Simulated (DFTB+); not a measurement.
## Geometry relaxation, with input and output: CH₆AsCu

The run: geometry relaxation of CH₆AsCu (Cu(AsH3)Me), SMILES [CH3][Cu]<-[AsH3]. Method and program: GFN1-xTB, R-SCC, dispersion built in (DFTB+ 25.1).

The geometry comes from this level: GFN2-xTB.

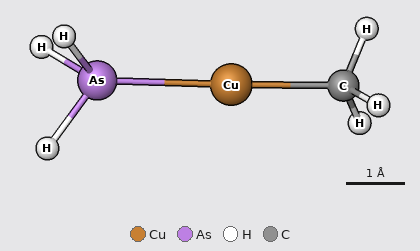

Figure 1. The input geometry (ball-and-stick view, seen at a tilt). Sticks mark near contacts.

### Summary

```json
{"quantity": "outcome", "value": "converged"}
{"quantity": "Mermin free energy", "value": "−12.184371 hartree"}
{"quantity": "basis functions", "value": "34"}
{"quantity": "largest force", "value": "0.065 eV/Å"}
{"quantity": "HOMO", "value": "−10.24 eV"}
{"quantity": "LUMO", "value": "−7.11 eV"}
{"quantity": "dipole moment", "value": "6.39 D"}
{"quantity": "hardware", "value": "1 thread of Intel Xeon (Granite Rapids), 32 GiB of memory available, shared host"}
{"quantity": "peak memory", "value": "0.071 GiB"}
```

### Remarks

Settings chosen away from the usual ones: gtol. These settings are looser than, or depart from, a standard set-up, so the numbers are not reference values for this system.

### Input (dftb_in.hsd)
```
# GFN1-XTB geometry optimisation
Geometry = {
  TypeNames = {
    "Cu" "As" "H" "C"
  }
  TypesAndCoordinates [Angstrom] = {
    1 -0.014390 -0.026230 -0.296590
    2 -0.022490 -0.047670 2.064210
    3 1.222090 -0.143780 2.864230
    3 -0.727810 -1.038110 2.913070
    3 -0.525410 1.097870 2.859610
    4 0.012160 0.029650 -2.272470
    3 -0.983170 0.044180 -2.725340
    3 0.518840 -0.825140 -2.729210
    3 0.520190 0.909240 -2.677500
  }
}

Driver = GeometryOptimisation {
  Optimiser = Rational {}
  MaxSteps = 200
  Convergence = {
    GradElem = 0.003
  }
  AppendGeometries = Yes
}

Hamiltonian = xTB {
  Method = "GFN1-xTB"
  SCCTolerance = 1e-08
  Filling = Fermi {
    Temperature [K] = 300
  }
}

Analysis = {
  PrintForces = Yes
}

Options = {
  WriteResultsTag = Yes
}

ParserOptions = {
  ParserVersion = 14
}
```

Launch command:
```bash
dftb+ > output.log
```

### Log
```
|  DFTB+ development version (commit: a23bfb2)

Reading input file 'dftb_in.hsd'
Parser version: 14

--------------------------------------------------------------------------------

Processed input in HSD format written to 'dftb_pin.hsd'

Starting initialization...
--------------------------------------------------------------------------------
OpenMP threads:              1
Chosen random seed:          541338649
Current stacksize:           unlimited
Mode:                        Geometry optimisation relaxation
Self consistent charges:     Yes
SCC-tolerance:                 0.100000E-07
Max. scc iterations:                    100
Shell resolved Hubbard:      Yes
Spin polarisation:           No
Nr. of up electrons:            13.000000
Nr. of down electrons:          13.000000
Periodic boundaries:         No
Electronic solver:           Relatively robust
Mixer:                       Broyden mixer
Mixing parameter:                  0.200000
Nr. of chrg. vec. in memory:            100
Max. SCC-cycles:                        100
Max. nr. of geometry steps:             200
tblite library version:      0.3.0
-> parametrization:          GFN1-xTB
-> repulsion:                Yes
-> dispersion:               Yes
-> halogen bonding:          Yes
-> electrostatics:           Yes
   -> isotropic:             Yes
   -> anisotropic:           No
   -> third-order:           Yes
Electronic temperature:              0.950045E-03 H      0.258520E-01 eV
Initial charges:             Set automatically (system chrg:   0.000E+00)
Included shells:            Cu:  d, s, p
                            As:  s, p, d
                             H:  s, s2
                             C:  s, p
Extra options:
                             Mulliken analysis
                             Force calculation
Force type                   original

--------------------------------------------------------------------------------

***  Geometry step: 0

 iSCC Total electronic   Diff electronic      SCC error
    1   -0.12128569E+02    0.00000000E+00    0.14957594E+01
    2   -0.12249521E+02   -0.12128569E+02    0.10908460E+01
    3   -0.12254897E+02   -0.12095182E+00    0.53715686E+00
    4   -0.12253656E+02   -0.53768037E-02    0.97005323E-01
    5   -0.12254972E+02    0.12416233E-02    0.13536041E-01
    6   -0.12255027E+02   -0.13166328E-02    0.23855957E-02
    7   -0.12255030E+02   -0.54735875E-04    0.12911997E-02
    8   -0.12255030E+02   -0.23524903E-05    0.33943443E-03
    9   -0.12255030E+02   -0.12519931E-06    0.78856365E-04
   10   -0.12255030E+02   -0.11051362E-07    0.48827479E-04
   11   -0.12255030E+02   -0.95621999E-09    0.85117278E-06
   12   -0.12255030E+02   -0.53461058E-09    0.36496617E-06
   13   -0.12255030E+02   -0.11191048E-12    0.25890198E-07
   14   -0.12255030E+02   -0.46185278E-13    0.83688375E-08

Total Energy:                      -12.1834121831 H         -331.5275 eV
Extrapolated to 0K:                -12.1834121831 H         -331.5275 eV
Total Mermin free energy:          -12.1834121831 H         -331.5275 eV
Force related energy:              -12.1834121831 H         -331.5275 eV

total energy  -1.2183412E+01 H       energy change -1.2183412E+01 H
gradient norm  1.9695031E-02 H/a0    max. gradient  1.2074272E-02 H/a0
step length    0.0000000E+00 a0      max. step      0.0000000E+00 a0

--------------------------------------------------------------------------------

***  Geometry step: 1

 iSCC Total electronic   Diff electronic      SCC error
    1   -0.12256129E+02    0.00000000E+00    0.78487364E-02
    2   -0.12256130E+02   -0.10992797E-02    0.45249947E-02
    3   -0.12256131E+02   -0.15470548E-05    0.21819671E-02
    4   -0.12256131E+02   -0.34541416E-06    0.46789483E-03
    5   -0.12256131E+02    0.22128978E-07    0.78118183E-04
    6   -0.12256131E+02   -0.37517207E-07    0.80078234E-05
    7   -0.12256131E+02   -0.12520314E-08    0.53783503E-05
    8   -0.12256131E+02   -0.16099122E-10    0.55045544E-07
    9   -0.12256131E+02   -0.80984108E-11    0.23483414E-07
   10   -0.12256131E+02    0.53290705E-14    0.42760037E-08

Total Energy:                      -12.1837521106 H         -331.5368 eV
Extrapolated to 0K:                -12.1837521106 H         -331.5368 eV
Total Mermin free energy:          -12.1837521106 H         -331.5368 eV
Force related energy:              -12.1837521106 H         -331.5368 eV

total energy  -1.2183752E+01 H       energy change -3.3992756E-04 H
gradient norm  1.4943320E-02 H/a0    max. gradient  1.0270813E-02 H/a0
step length    1.9695031E-02 a0      max. step      1.2074272E-02 a0

--------------------------------------------------------------------------------

***  Geometry step: 2

 iSCC Total electronic   Diff electronic      SCC error
    1   -0.12258752E+02    0.00000000E+00    0.21839459E-01
    2   -0.12258763E+02   -0.26211176E-02    0.13192449E-01
    3   -0.12258766E+02   -0.10824991E-04    0.55920429E-02
    4   -0.12258766E+02   -0.33320056E-05    0.15283425E-02
    5   -0.12258766E+02    0.27917209E-06    0.21856541E-03
    6   -0.12258766E+02   -0.35801449E-06    0.29176141E-04
    7   -0.12258766E+02   -0.11566856E-07    0.18155919E-04
    8   -0.12258766E+02   -0.40706105E-09    0.18160583E-06
    9   -0.12258766E+02   -0.88071772E-10    0.11718133E-06
   10   -0.12258766E+02   -0.53290705E-14    0.24593280E-07
   11   -0.12258766E+02   -0.17763568E-14    0.11289977E-08

Total Energy:                      -12.1842455415 H         -331.5502 eV
Extrapolated to 0K:                -12.1842455415 H         -331.5502 eV
Total Mermin free energy:          -12.1842455415 H         -331.5502 eV
Force related energy:              -12.1842455415 H         -331.5502 eV

total energy  -1.2184246E+01 H       energy change -4.9343086E-04 H
gradient norm  6.7552678E-03 H/a0    max. gradient  4.2011732E-03 H/a0
step length    6.3182938E-02 a0      max. step      4.3211468E-02 a0

--------------------------------------------------------------------------------

***  Geometry step: 3

 iSCC Total electronic   Diff electronic      SCC error
    1   -0.12258546E+02    0.00000000E+00    0.90584407E-03
    2   -0.12258546E+02    0.22008803E-03    0.52221567E-03
    3   -0.12258546E+02   -0.22932848E-06    0.46136520E-03
    4   -0.12258546E+02   -0.14974608E-07    0.18709869E-03
    5   -0.12258546E+02   -0.18113351E-08    0.19353110E-04
    6   -0.12258546E+02   -0.45836082E-08    0.17425769E-05
    7   -0.12258546E+02   -0.54845017E-10    0.86225163E-06
    8   -0.12258546E+02   -0.22559732E-12    0.10486189E-07
    9   -0.12258546E+02   -0.15099033E-12    0.18031081E-08

Total Energy:                      -12.1842886039 H         -331.5514 eV
Extrapolated to 0K:                -12.1842886039 H         -331.5514 eV
Total Mermin free energy:          -12.1842886039 H         -331.5514 eV
Force related energy:              -12.1842886039 H         -331.5514 eV

total energy  -1.2184289E+01 H       energy change -4.3062381E-05 H
gradient norm  5.6233131E-03 H/a0    max. gradient  3.1009906E-03 H/a0
step length    8.8779880E-03 a0      max. step      7.7529031E-03 a0

--------------------------------------------------------------------------------

***  Geometry step: 4

 iSCC Total electronic   Diff electronic      SCC error
    1   -0.12257508E+02    0.00000000E+00    0.61954450E-02
    2   -0.12257512E+02    0.10383725E-02    0.21275658E-02
    3   -0.12257512E+02   -0.43573496E-05    0.17466833E-02
    4   -0.12257512E+02   -0.12758380E-06    0.49175787E-03
    5   -0.12257513E+02    0.14479244E-07    0.47113817E-04
    6   -0.12257513E+02   -0.47296680E-07    0.51966619E-05
    7   -0.12257513E+02   -0.28534508E-09    0.61975043E-06
    8   -0.12257513E+02   -0.86188834E-11    0.43255763E-07
    9   -0.12257513E+02   -0.11901591E-12    0.22143213E-07
   10   -0.12257513E+02    0.00000000E+00    0.20132181E-08

Total Energy:                      -12.1843710195 H         -331.5536 eV
Extrapolated to 0K:                -12.1843710195 H         -331.5536 eV
Total Mermin free energy:          -12.1843710195 H         -331.5536 eV
Force related energy:              -12.1843710195 H         -331.5536 eV

total energy  -1.2184371E+01 H       energy change -8.2415592E-05 H
gradient norm  3.2338395E-03 H/a0    max. gradient  1.1364158E-03 H/a0
step length    3.1112027E-02 a0      max. step      2.4851797E-02 a0

Geometry converged

--------------------------------------------------------------------------------
--------------------------------------------------------------------------------
SCC                                    +       0.03 ( 62.5%)       0.03 ( 61.9%)
--------------------------------------------------------------------------------
Missing                                +       0.02 ( 37.5%)       0.02 ( 38.1%)
Total                                  =       0.04 (100.0%)       0.04 (100.0%)
--------------------------------------------------------------------------------
```

### Trajectory as extended XYZ (Å, eV, eV/Å), 5 frames, from step=0 to step=4
```
9
Properties=species:S:1:pos:R:3 step=0 energy=-331.52754
Cu   -0.0144   -0.0262   -0.2966
As   -0.0225   -0.0477    2.0642
H     1.2221   -0.1438    2.8642
H    -0.7278   -1.0381    2.9131
H    -0.5254    1.0979    2.8596
C     0.0122    0.0296   -2.2725
H    -0.9832    0.0442   -2.7253
H     0.5188   -0.8251   -2.7292
H     0.5202    0.9092   -2.6775
9
Properties=species:S:1:pos:R:3 step=1 energy=-331.53679
Cu   -0.0145   -0.0265   -0.2902
As   -0.0223   -0.0473    2.0695
H     1.2200   -0.1437    2.8615
H    -0.7267   -1.0365    2.9102
H    -0.5246    1.0959    2.8569
C     0.0122    0.0297   -2.2742
H    -0.9837    0.0442   -2.7259
H     0.5191   -0.8256   -2.7298
H     0.5205    0.9097   -2.6781
9
Properties=species:S:1:pos:R:3 step=2 energy=-331.55021
Cu   -0.0149   -0.0272   -0.2673
As   -0.0216   -0.0463    2.0841
H     1.2144   -0.1434    2.8527
H    -0.7236   -1.0321    2.9006
H    -0.5226    1.0906    2.8483
C     0.0123    0.0298   -2.2780
H    -0.9856    0.0442   -2.7280
H     0.5200   -0.8272   -2.7319
H     0.5215    0.9116   -2.6803
9
Properties=species:S:1:pos:R:3 step=3 energy=-331.55138
Cu   -0.0150   -0.0274   -0.2632
As   -0.0215   -0.0462    2.0833
H     1.2148   -0.1435    2.8518
H    -0.7238   -1.0324    2.8994
H    -0.5228    1.0910    2.8474
C     0.0123    0.0298   -2.2772
H    -0.9857    0.0442   -2.7285
H     0.5201   -0.8273   -2.7324
H     0.5216    0.9117   -2.6808
9
Properties=species:S:1:pos:R:3 step=4 energy=-331.55363
Cu   -0.0153   -0.0279   -0.2501
As   -0.0214   -0.0459    2.0787
H     1.2178   -0.1439    2.8490
H    -0.7253   -1.0344    2.8955
H    -0.5242    1.0936    2.8448
C     0.0123    0.0298   -2.2730
H    -0.9854    0.0442   -2.7295
H     0.5200   -0.8271   -2.7335
H     0.5215    0.9115   -2.6820
```

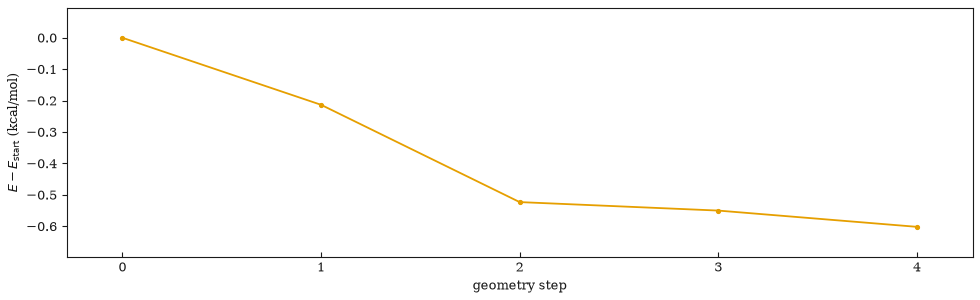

Figure 2. Progress of the relaxation, step by step (steps are counted from 0).

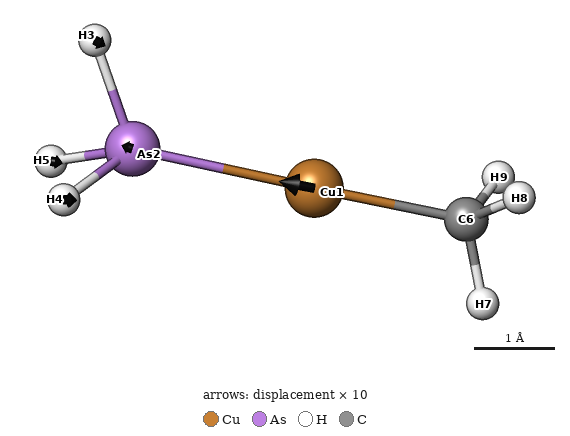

Figure 3. The starting structure with the displacements as black arrows, magnified 10 times (ball-and-stick view, seen at a tilt). The two geometries are laid on each other by the best rigid fit. Over 4 geometry steps the energy falls by 0.60 kcal/mol. The atom that moves furthest after the best rigid fit is Cu1 (0.047 Å). By element the largest moves are Cu 0.047 Å, H 0.018 Å, As 0.015 Å, C 0.001 Å. Among the contacts that change: Cu1–C6 1.977 → 2.024 Å, Cu1–As2 2.361 → 2.329 Å, As2–H3 1.483 → 1.462 Å. (Atoms are counted from 1 in the order of the input.)

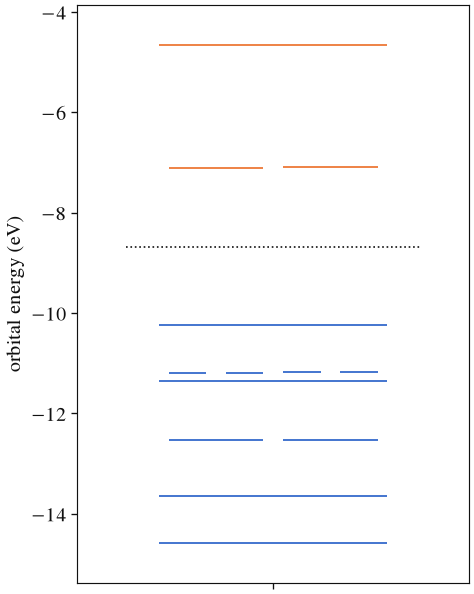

Figure 4. Orbital energies near the frontier; the dotted line parts filled from empty levels, and levels within 0.02 eV of each other stand side by side. Highest filled −10.24 eV, lowest empty −7.11 eV, 3.13 eV apart.

Timing: the DFTB+ run behind this (9 atoms in its input) needed 0.08 s (wall time) on one thread of Intel Xeon 6975P-C (Granite Rapids). The machine was shared with other jobs, which can slow a run.
